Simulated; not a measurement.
## PtS2/PtS2 (1T bilayer): band edges against the vacuum level

Aim: where the band edges of PtS2/PtS2 (1T bilayer) lie below the vacuum, level by level.

Main program and level: unnamed code; density functionals and G0W0, plane waves, PAW, Coulomb interaction cut off across the vacuum.

## 1. Starting point

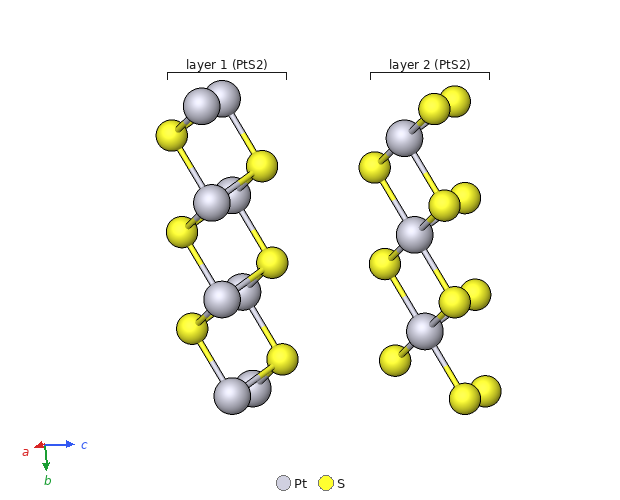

The cell as given, from the side, with the c axis across the page (platinum light grey, sulfur yellow). 1×3×1 cells are drawn. Bonds to atoms that aren't drawn are left out. Some periodic images of atoms are drawn too.

The cell holds 6 atoms: 2 Pt and 4 S. Cell: a = 3.542 Å, b = 3.542 Å, c = 40.100 Å, α = 90.0°, β = 90.0°, γ = 120.0°. Regions: layer 1 (PtS2), 3 atoms (1 Pt and 2 S); layer 2 (PtS2), 3 atoms (1 Pt and 2 S). Vacuum lies along c.

The structure was relaxed with PBE-D3(BJ). In the band run's own cell and settings the largest force is 0.08 eV/Å. The runs that relaxed it are not among those shown. Spin-orbit coupling is left out unless a step names it. The Coulomb interaction is cut off across the vacuum.

## 2. PBE, 6×6×1 mesh

The cheap functional maps the bands first; the places of the edges decide which points the dearer methods must see.

This step: DFT, PBE, plane waves, PAW; PAW set soft_1.

input.yaml

```yaml
crystal:
  lattice:
    - [3.5417747364, 0.0, 0.0]
    - [-1.7708873682, 3.0672668962, 0.0]
    - [0.0, 0.0, 40.1]
  atoms:
    - { symbol: Pt, position: [0.0, 0.0, 0.4256054526] }
    - { symbol: S, position: [0.3333333333, 0.6666666667, 0.4564877211] }
    - { symbol: S, position: [0.6666666667, 0.3333333333, 0.3946375626] }
    - { symbol: Pt, position: [0.6666666667, 0.3333333333, 0.5743945474] }
    - { symbol: S, position: [0.0, 0.0, 0.6053624374] }
    - { symbol: S, position: [0.3333333333, 0.6666666667, 0.5435122789] }
  periodic: [true, true, false]
kpoints:
  mp_grid: { grid: [6, 6, 1] }
  band_path:
    path:
      - [0, 0, 0]
      - [0.5, 0, 0]
      - [0.3333333333333, 0.3333333333333, 0]
      - [0, 0, 0]
    npoints: 10
hamiltonian:
  xc: pbe
  pseudopotentials: { kind: paw, paw: { folder: soft_1 } }
scf:
  occupations: { method: fermi_dirac, width: 0.02 }
  n_extra_bands: 6
output:
  eigenvalues: true
  forces: true
  stress: true
  write_density: true
  write_potential: true
  elf: true
  volumetric_format: npy
```

On the command line:

```bash
> dft run input.yaml --threads 4 --pin off --max-ram 17510MiB --backend cpu --events-out ev --progress --plain --runs-dir out
```

Numbers of over 12 decimals in the logs are rounded to 6 here.

The program printed:

```text
scf.n_extra_bands = 6 over 30 filled bands (N_el = 60.0): the run solves 36 bands
Engine: dft, aarch64-unknown-linux-gnu
Pseudopotentials: kind: paw
Pseudopotential: Pt, paw, valence charge 18, recommended cutoff 420 eV (normal), soft_1/Pt.paw
Pseudopotential: S, paw, valence charge 6, recommended cutoff 420 eV (normal), soft_1/S.paw
Functional definition: PBE
  parameter kappa = 0.804
  parameter beta = 0.066725
  exchange = pbe_x(kappa = kappa, mu = beta*pi^2/3)
  correlation = pbe_c(beta = beta)
Crystal: 6 atoms, lattice volume = 435.629 Å³
Basis set: ecut = 420 eV, 8445 PW (Γ), exchange–correlation on 48×48×540 points (8 copies of the dense FFT grid, shifted against one another)
Bands: 36, of which v1, the nominal top of the filled ones, is band 30 counted from 1 (29 counted from 0)
Symmetry: 12 space group operations
Space group: P-3m1 (ITA 164), of the structure as read, at distance tolerance 7.6e-5 Å
k-points: 7 of 36
Non-local potential: Pt, projectors of the file, l = 0: 3, l = 1: 2, l = 2: 2, l = 3: 1
Non-local potential: S, projectors of the file, l = 0: 2, l = 1: 2, l = 2: 1
PAW form: soft (Blöchl's): semilocal exchange-correlation on the pseudo side does not see the compensation charge
PAW one-centre angular grid: Pt, 590 points (default); XC on 64 Gauss nodes
PAW one-centre angular grid: S, 110 points (default); XC on 64 Gauss nodes
Initial density: superposition of atomic densities (neutral atoms: chi_scale 0, normalization atom)
Initial wavefunctions: pseudopotential atomic-orbital guess
Functional: x = pbe(κ = 0.804, μ = 0.219515), c = pbe(β = 0.066725)
SCF iter   1: F=—  HF=-28662.489962 eV  |F-HF|=—  |Δ(HF+E_count)|=         —  Δρ=5.14e-2  dr2=1.40e1  ethr=3.10e-3  ⟨swp⟩=18.1  Hψ=2047  notcnv=0
preconditioner: auto → Resta (q_TF=auto, 1.961 Å⁻¹)  ε∞=2.9  [insulator: Δε(μ)=1.730 eV  Ē_g=8.492 eV  σ=0.020 eV  W_gap=1.00  n_scr=24 (ndim 8)  ℏωp=11.8 eV  f_vac=0.699  D(μ)=0.00/eV (n_scr^D=0)  ε∞_Penn≈2.9  vacuum switching on, ρ_ref=5.2e-3 e/Å³]
SCF iter   2: F=—  HF=-28660.815725 eV  |F-HF|=—  |Δ(HF+E_count)|=    1.67e0  Δρ=2.64e-2  dr2=5.16e0  ethr=3.10e-3  ⟨swp⟩=4.9  Hψ=862  notcnv=0  defer=14
SCF iter   3: F=—  HF=-28659.837391 eV  |F-HF|=—  |Δ(HF+E_count)|=   9.78e-1  Δρ=1.08e-2  dr2=1.78e-1  ethr=3.10e-3  ⟨swp⟩=4.1  Hψ=608  notcnv=0  defer=14
SCF iter   4: F=—  HF=-28659.838786 eV  |F-HF|=—  |Δ(HF+E_count)|=   1.39e-3  Δρ=2.16e-3  dr2=3.40e-2  ethr=2.97e-4  ⟨swp⟩=3.4  Hψ=624  notcnv=0  defer=14
SCF iter   5: F=—  HF=-28659.835733 eV  |F-HF|=—  |Δ(HF+E_count)|=   3.05e-3  Δρ=1.02e-3  dr2=2.15e-2  ethr=5.66e-5  ⟨swp⟩=3.9  Hψ=487  notcnv=0  defer=14
SCF iter   6: F=—  HF=-28659.833514 eV  |F-HF|=—  |Δ(HF+E_count)|=   2.22e-3  Δρ=3.03e-4  dr2=2.93e-4  ethr=3.58e-5  ⟨swp⟩=3.3  Hψ=419  notcnv=0  defer=14
SCF iter   7: F=—  HF=-28659.834049 eV  |F-HF|=—  |Δ(HF+E_count)|=   5.35e-4  Δρ=3.60e-4  dr2=1.09e-3  ethr=4.89e-7  ⟨swp⟩=3.7  Hψ=630  notcnv=0  defer=14
SCF iter   8: F=—  HF=-28659.833869 eV  |F-HF|=—  |Δ(HF+E_count)|=   1.81e-4  Δρ=8.46e-5  dr2=6.04e-5  ethr=4.89e-7  ⟨swp⟩=3.7  Hψ=569  notcnv=0  defer=14
SCF iter   9: F=—  HF=-28659.833868 eV  |F-HF|=—  |Δ(HF+E_count)|=   7.47e-7  Δρ=1.81e-5  dr2=4.29e-6  ethr=1.01e-7  ⟨swp⟩=3.3  Hψ=536  notcnv=0  defer=14
SCF iter  10: F=—  HF=-28659.833868 eV  |F-HF|=—  |Δ(HF+E_count)|=   8.15e-8  Δρ=5.37e-6  dr2=3.30e-7  ethr=7.14e-9  ⟨swp⟩=3.3  Hψ=512  notcnv=0  defer=14
SCF iter  11: F=-28659.833868 eV  HF=-28659.833868 eV  |F-HF|=9.83e-9  |Δ(HF+E_count)|=   1.11e-8  Δρ=1.08e-6  dr2=1.38e-8  ethr=1.67e-10  ⟨swp⟩=30.4  Hψ=3053  notcnv=0
SCF 1 converged in 11 iterations: F = -28659.833868 eV  dr2 = 1.38e-8
[...]
NSCF: frozen V_eff on 31 k-points
SCF converged after 11 iterations
Free energy (F): -28659.833868 eV
Harris-Foulkes:  -28659.833868 eV  (|F-HF|=9.83e-9)
Internal energy: -28659.833868 eV  (E = F + TS)
E sigma→0 (E₀):  -28659.833868 eV
Fermi energy:    -5.205673 eV
--- Per-component energies (eV) ---
  E_band       = -1616.258904
  E_kinetic    = 1611.241851
  E_local      = -199875.303071  (includes V_loc(G=0)·N_el)
  E_nonlocal   = 543.751548
  E_hartree    = 98824.262350
  E_xc         = -818.826311
  E_vxc        = -871.676184  (∫ρ·V_xc dr)
  E_paw        = -21400.811645  (= ΣΔE_a)
  E_vpaw       = -672.831807  (= ΣTr[D̂ρ^β])
  E_aug_tail   = 0.002223  (compensation charges beyond the density's cutoff)
  E_ewald      = 92455.849188
  E_smearing   = -0.000000  (= −TS)
  E_closure    = -0.000000  (closes the sum)
  Σ components = -28659.833868   (vs F -28659.833868, Δ=0.00e0)
--- Forces (eV/Å), atoms counted from 1 ---
  atom   1  Pt     0.00000000    -0.00000000    -0.06156059
  atom   2  S      0.00000000     0.00000000    -0.02720561
  atom   3  S      0.00000000     0.00000000    -0.07521654
  atom   4  Pt     0.00000000     0.00000000     0.06156059
  atom   5  S      0.00000000    -0.00000000     0.07521654
  atom   6  S      0.00000000     0.00000000     0.02720561
  max |Σ_I F_I| component: 1.39e-17 eV/Å
--- 2D stress c σ (N/m, compression-positive) ---
        2.896201      -0.000000       0.000000
        0.000000       2.896201       0.000000
        0.000000       0.000000       0.000000
  P = ½ c Tr σ = 2.8962 N/m
--- Band table (eV; the first three rows and the last of 7) ---
  k-point 0: bands = [... 26 lower, -6.6283, -6.5803, -6.5803, -6.5316, -3.1539, -3.1539, -3.0694, -3.0694, ... 2 higher]
  k-point 1: bands = [... 26 lower, -6.5129, -6.4970, -6.4386, -6.0383, -4.3626, -4.1917, -3.4926, -3.4075, ... 2 higher]
  k-point 2: bands = [... 26 lower, -7.1937, -7.1580, -6.9473, -6.6044, -4.3133, -3.9474, -3.5401, -3.4416, ... 2 higher]
  k-point 6: bands = [... 26 lower, -7.2480, -7.0544, -7.0544, -6.8501, -4.2913, -4.1903, -4.1903, -4.0466, ... 2 higher]
```

Elapsed: 5.6 s, on 4 threads of Arm Neoverse V2, shared host; peak memory 0.78 GiB.

Numbers from this step:

```yaml
filled_bands: 30
gap: 1.340 eV
valence_top_at: k = (0.100, 0.100, 0.000)
conduction_bottom_at: k = (0.250, 0.000, 0.000)
least_direct_gap: 1.493 eV
cell_height: 40.1 Å
thickness_between_outer_atoms: 8.450 Å
ionisation_potential_top_face: 6.023 eV
electron_affinity_top_face: 4.683 eV
```

The gap is indirect, with the least direct gap 0.15 eV higher.

Table of planar mean of the electrostatic potential energy by height above the sheet's middle:

```
height above the sheet's middle (Å)  planar mean of the electrostatic potential energy (eV)
                                 -8                                                 -6.1e-4
                                 -7                                                -0.00935
                                 -6                                                  -0.182
                                 -5                                                   -3.97
                                 -4                                                   -13.4
                                 -3                                                   -19.6
                                 -2                                                   -13.5
                                 -1                                                   -4.42
                                  0                                                  -0.474
                                  1                                                   -4.42
                                  2                                                   -13.5
                                  3                                                   -19.6
                                  4                                                   -13.4
                                  5                                                   -3.97
                                  6                                                  -0.182
                                  7                                                -0.00935
                                  8                                                 -6.1e-4
```

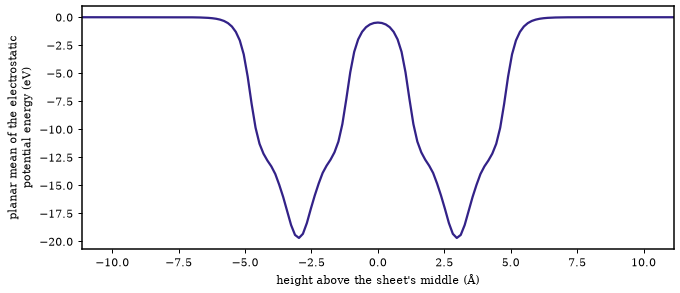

Planar mean of the electrostatic potential energy, plotted against height above the sheet's middle.

## 3. HSE06, 6×6×1 mesh

The screened hybrid is the usual rung above semilocal functionals: a quarter of exact exchange, cut off beyond a few ångström.

This step: DFT, HSE06, plane waves, PAW; PAW set soft_1.

input.yaml, as its differences from that of step 2:

```diff
@@ -17,12 +17,14 @@
     path:
-      - [0, 0, 0]
-      - [0.5, 0, 0]
-      - [0.3333333333333, 0.3333333333333, 0]
-      - [0, 0, 0]
-    npoints: 10
+      - [0.0, 0.0, 0.0]
+      - [0.5, 0.0, 0.0]
+      - [0.3333333333, 0.3333333333, 0.0]
+      - [0.1, 0.1, 0.0]
+      - [0.25, 0.0, 0.0]
+      - [0.2, 0.0, 0.0]
+    npoints: 1
 hamiltonian:
-  xc: pbe
+  xc: hse06
   pseudopotentials: { kind: paw, paw: { folder: soft_1 } }
 scf:
-  occupations: { method: fermi_dirac, width: 0.02 }
+  occupations: { method: fixed }
   n_extra_bands: 6
@@ -30,4 +32,2 @@
   eigenvalues: true
-  forces: true
-  stress: true
   write_density: true
```

The program printed:

```text
[...]
davidson cushion auto → on  (no smearing: the cushion is to keep the highest requested band from converging to the state above it; pin scf.eigensolver.cushion to override)
Crystal: 6 atoms, lattice volume = 435.629 Å³
Basis set: ecut = 420 eV, 8445 PW (Γ)
Bands: 36, of which v1, the nominal top of the filled ones, is band 30 counted from 1 (29 counted from 0)
[... 1 set-up line left out ...]
[...]
k-points: 7 of 36
[...]
iter 1 solved again at ethr=2.49e-2 eV; its pass at ethr=1.00e-1 eV (dr2=1.49e1 eV) is discarded
[...]
SCF iter   6: F=—  HF=-28659.841339 eV  |F-HF|=—  |Δ(HF+E_count)|=   5.65e-2  Δρ=1.29e-3  dr2=7.16e-3  ethr=1.67e-5  ⟨swp⟩=5.0  Hψ=1363  notcnv=0  defer=2
[...]
hybrid SCF converged: 2 outer / 12 inner (+8 warm-up), last move |dexx| = 2.51e-6 eV, tail = 1.17e-7 eV
Stability not checked: this state was not tested for a lower state beside it, because the functional holds exact exchange (a hybrid, or Hartree-Fock), whose exchange loop this test does not read (fock_operator; see scf.lower_state_search)
Free energy (F): -28666.211779 eV
Frozen-core exchange: fock
[...]
Internal energy: -28666.211779 eV  (E = F + TS)
E sigma→0 (E₀):  -28666.211779 eV
Fermi energy:    -6.681293 eV
[...]
--- Band table (eV; the first three rows and the last of 7) ---
  k-point 0: bands = [... 26 lower, -7.1719, -7.1202, -7.1202, -7.1182, -2.8964, -2.8964, -2.8042, -2.8042, ... 2 higher]
  k-point 1: bands = [... 26 lower, -7.2008, -7.1761, -7.1513, -6.6813, -4.2075, -4.0157, -3.2320, -3.1386, ... 2 higher]
  k-point 2: bands = [... 26 lower, -8.0050, -7.9634, -7.7385, -7.3432, -4.1229, -3.7421, -3.2667, -3.1568, ... 2 higher]
  k-point 6: bands = [... 26 lower, -8.2938, -8.0639, -8.0639, -7.8111, -4.0577, -3.9552, -3.9552, -3.8017, ... 2 higher]
  the weakly bound empty levels are not read free of the cell's end (exact_exchange)
```

Elapsed: 2.2 min, on 4 threads; peak memory 6.5 GiB.

This step gave:

```yaml
gap: 2.137 eV
valence_top_at: k = (0.100, 0.100, 0.000)
conduction_bottom_at: k = (0.250, 0.000, 0.000)
least_direct_gap: 2.281 eV
cell_height: 40.1 Å
thickness_between_outer_atoms: 8.450 Å
ionisation_potential_top_face: 6.662 eV
electron_affinity_top_face: 4.526 eV
exact_exchange_fraction: 0.25
```

The gap stands +0.80 eV against PBE.

## 4. G0W0@PBE, 289 bands, 6×6×1 mesh

G0W0 replaces the xc potential by the self-energy, built once from these orbitals. Only a window of levels is corrected, while the sums run over the empty bands that the input names. This step takes PAW set soft_1 files.

This step: G0W0 on PBE, plane waves, PAW; PAW set soft_1.

input.yaml, as its differences from that of step 3:

```diff
@@ -15,13 +15,4 @@
   mp_grid: { grid: [6, 6, 1] }
-  band_path:
-    path:
-      - [0.0, 0.0, 0.0]
-      - [0.5, 0.0, 0.0]
-      - [0.3333333333, 0.3333333333, 0.0]
-      - [0.1, 0.1, 0.0]
-      - [0.25, 0.0, 0.0]
-      - [0.2, 0.0, 0.0]
-    npoints: 1
 hamiltonian:
-  xc: hse06
+  xc: pbe
   pseudopotentials: { kind: paw, paw: { folder: soft_1 } }
@@ -29,8 +20,7 @@
   occupations: { method: fixed }
-  n_extra_bands: 6
-output:
-  eigenvalues: true
-  write_density: true
-  write_potential: true
-  elf: true
-  volumetric_format: npy
+gw:
+  n_empty_bands: 259
+  ecut_chi: 41
+  qp_bands: [v2, c2]
+  qp_kpoints: band_edges
+  screening: { model: contour_deformation }
```

The program printed:

```text
[...]
Crystal: 6 atoms, lattice volume = 435.629 Å³
Basis set: ecut = 420 eV, 8445 PW (Γ)
Bands: 36, of which v1, the nominal top of the filled ones, is band 30 counted from 1 (29 counted from 0)
[... 1 set-up line left out ...]
[...]
k-points: 7 of 36
[...]
1    32     -4.1915   -16.3680    -2.6581   -19.8702  0.7343    -3.3213    -3.3475  root
[...]
6    29     -7.0543   -25.6484     3.8140   -21.7729  0.7098    -7.1159    -7.1157  root
     6    30     -6.8500   -25.4455     3.6204   -21.8086  0.7160    -6.8665    -6.8664  root
     6    31     -4.2912   -16.5382    -2.9003   -20.3097  0.7303    -3.3921    -3.4200  root
     6    32     -4.1901   -16.1786    -2.9498   -19.9912  0.7291    -3.2990    -3.3274  root
[key lines of the parts left out:]
SCF converged after 10 iterations
Free energy (F): -28659.833967 eV
Fermi energy:    -6.038171 eV
```

Wall time 71 s (4 threads); peak memory 1.9 GiB; 4.5 min of CPU time.

This step gave:

```yaml
bands_summed: 289
plane_waves_in_the_screening_matrix: 239
g0w0_gap_on_the_mesh: 2.424 eV
k_of_the_valence_top: 0, 0.1667, 0
k_of_the_conduction_bottom: 0, 0.1667, 0
starting_gap_on_the_mesh: 1.676 eV
least_direct_g0w0_gap_on_the_computed_points: 2.424 eV
```

The gap on the mesh goes from 1.68 eV to 2.42 eV, a correction of +0.75 eV. Between the two edge states, bare exchange in place of the xc potential would open the gap by 5.82 eV, and correlation takes back 5.07 eV. The start differs from the 1.34 eV found before because this mesh misses an edge.

## 5. G0W0@PBE, 672 bands, 6×6×1 mesh

Another rung: the empty bands reach about as high as the screening cutoff, so the two stay in balance.

input.yaml, as its differences from that of step 4:

```diff
@@ -20,5 +20,6 @@
   occupations: { method: fixed }
+  convergence: { dr2_threshold: 1.0e-10 }
 gw:
-  n_empty_bands: 259
-  ecut_chi: 41
+  n_empty_bands: 642
+  ecut_chi: 75.0
   qp_bands: [v2, c2]
```

The program printed:

```text
[...]
Crystal: 6 atoms, lattice volume = 435.629 Å³
Basis set: ecut = 420 eV, 8445 PW (Γ)
Bands: 36, of which v1, the nominal top of the filled ones, is band 30 counted from 1 (29 counted from 0)
[... 1 set-up line left out ...]
[...]
k-points: 7 of 36
[...]
1    32     -4.1917   -16.3680    -2.9091   -19.8702  0.7289    -3.5873    -3.5986  root
[...]
6    29     -7.0544   -25.6484     3.5609   -21.7728  0.7048    -7.3728    -7.3689  root
     6    30     -6.8501   -25.4455     3.3551   -21.8086  0.7105    -7.1346    -7.1318  root
     6    31     -4.2913   -16.5382    -3.1524   -20.3097  0.7248    -3.6598    -3.6722  root
     6    32     -4.1903   -16.1786    -3.2055   -19.9911  0.7236    -3.5709    -3.5832  root
[key lines of the parts left out:]
SCF converged after 12 iterations
Free energy (F): -28659.833967 eV
Fermi energy:    -6.038290 eV
```

The job ended after 7.2 min (4 threads; peak memory 4.9 GiB; 28 min of CPU time).

This step gave:

- bands summed: 672
- plane waves in the screening matrix: 699
- G0W0 gap on the mesh: 2.480 eV
- k of the valence top: 0, 0.1667, 0
- k of the conduction bottom: 0, 0.1667, 0
- starting gap on the mesh: 1.676 eV
- least direct G0W0 gap on the computed points: 2.480 eV

Against the run with 6×6×1 mesh, 259 empty bands, screening to 41 eV, PAW set soft_1 files, the gap moves by +0.06 eV.

## 6. Edges on one scale

Energies in eV below the vacuum level of the top face. Times are wall times on 4 threads of Arm Neoverse V2, shared host, good to a factor of about two.

```
              level   mesh  ionisation potential  electron affinity  difference     time
                PBE  6×6×1                  6.02               4.68        1.34    5.6 s
              HSE06  6×6×1                  6.66               4.53        2.14  2.2 min
G0W0@PBE, 289 bands  6×6×1                  5.98               3.56        2.42     71 s
G0W0@PBE, 672 bands  6×6×1                  6.28               3.80        2.48  7.2 min
```

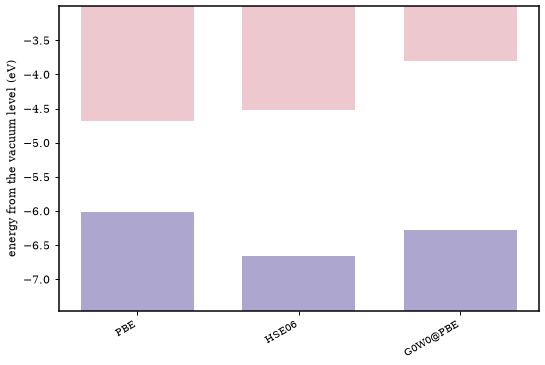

Valence (lower) and conduction (upper) bands against the vacuum level.

## 7. Outcome

```
PBE                                           : IP 6.02 eV, EA 4.68 eV
HSE06                                         : IP 6.66 eV, EA 4.53 eV
G0W0@PBE, 672 bands (short of the band limit) : IP 6.28 eV, EA 3.80 eV
estimated G0W0 limit                          : IP 6.51 eV, EA 3.99 eV
known limits                                  : not at the basis limit; coarse mesh for a sheet; no spin polarisation; d states lean on the start; no spin-orbit coupling
```

In words: From 289 to 672 bands the ionisation potential grows by +0.30 eV while the gap changes by +0.06 eV. A line in one over the bands estimates limits of 6.51 eV and 3.99 eV. The 6×6×1 mesh misses a band edge: over a band path and the mesh of a run apart the PBE gap is 1.34 eV, so the G0W0 gap over the zone may lie about 0.34 eV below its value on the mesh. Absolute G0W0 levels, the valence edge above all, usually converge more slowly with bands than the gap, and all values hold for this one mesh. The mesh in the plane is coarse for a sheet; gap and any exciton binding can still move on denser ones. The runs have no spin polarisation. For a closed low-spin shell that is the natural state; where a d or f shell is open it is a constraint, and the gap is then not the crystal's own. With d states at the gap, one-shot GW leans hard on its start. The many-body steps are scalar-relativistic: spin-orbit coupling is not in them.

[Paths, hosts, dates, memory and timing lines, banners, echoed tables and standing remarks are left out of the program output.]

[Logs are printed without paths, hosts, clocks, repeated set-up lines and the standing remarks that a program may print on its own settings, such as how far it seeks lower states.]

[Runs of the session that timed out or met a known fault of the program may be left out.]

[Cells called generated may have been cut or substituted from an entry of the Crystallography Open Database or the Materials Project.]

[Hosts, paths, dates, database ids (printed as entryN), source tags and the programs' standing remarks are cut or masked in the printed files.]
